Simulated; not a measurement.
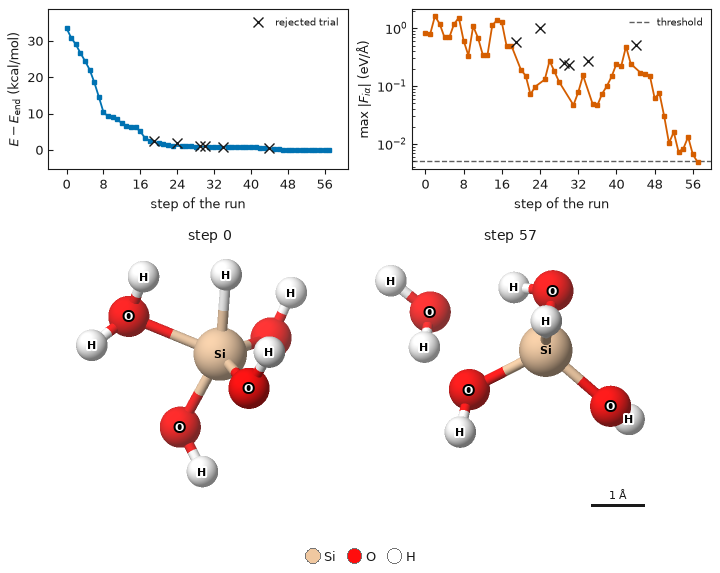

First and last geometry of a relaxation of SiH$_{6}$O$_{4}$ (started from a transition state, displaced along its imaginary mode), with the history of the run. Style: ball-and-stick. Shown face on.

Method: RKS PBE0-D4/def2-TZVP. Set-up: force threshold 0.005 eV/Å; at most 200 steps.

Question: Did the run converge, and what did it change?

Answer: It converged. Over 51 accepted moves (57 points after the start) the energy falls by 33.5 kcal/mol. Largest force component: 0.83 eV/Å at the start, 0.0048 eV/Å at the end. The line search rejected the trial steps at points 19, 24, 29, 30, 34, 44 of the run, counted from 0. An H atom moves most after the best rigid fit: 2.54 Å. By element the largest moves are H 2.54 Å, O 1.47 Å, Si 1.07 Å. Near-neighbour distances that change, for instance: H–Si 2.114 → 4.072 Å, O–Si 1.888 → 3.451 Å, H–Si 1.616 → 1.474 Å, O–Si 1.650 → 1.617 Å. Bonds break, among them: O–Si (1.89 → 3.45 Å). Bond angles that change, for instance: O–Si–H 157.1° → 110.0°, O–Si–H 93.3° → 113.1°, O–Si–O 96.3° → 111.4°. Among other motions, groups turn about O–Si by about 80°. Cost: 80 s on 8 threads of Arm Neoverse V1, with other jobs on the host.

```tsv
step	E − E(0), kcal/mol	largest force component, eV/Å	note
0	0.00	0.8334	
1	-2.62	0.7924	
2	-4.44	1.6209	
3	-6.80	1.1816	
4	-9.00	0.6937	
5	-11.38	0.6929	
6	-14.81	1.1825	
7	-18.86	1.5188	
8	-23.07	0.6108	
9	-24.27	0.3374	
10	-24.35	1.0806	
12	-26.14	0.3511	
15	-27.26	1.3805	
17	-30.16	0.4907	
20	-31.58	0.1913	
22	-32.11	0.0719	
25	-32.44	0.1299	
27	-32.51	0.1797	
30	-32.51	0.2280	rejected
32	-32.59	0.0782	
35	-32.65	0.0496	
37	-32.68	0.0738	
40	-32.77	0.2424	
42	-32.83	0.4815	
45	-33.19	0.1716	
47	-33.38	0.1500	
50	-33.49	0.0301	
52	-33.50	0.0161	
55	-33.50	0.0132	
57	-33.50	0.0048
```
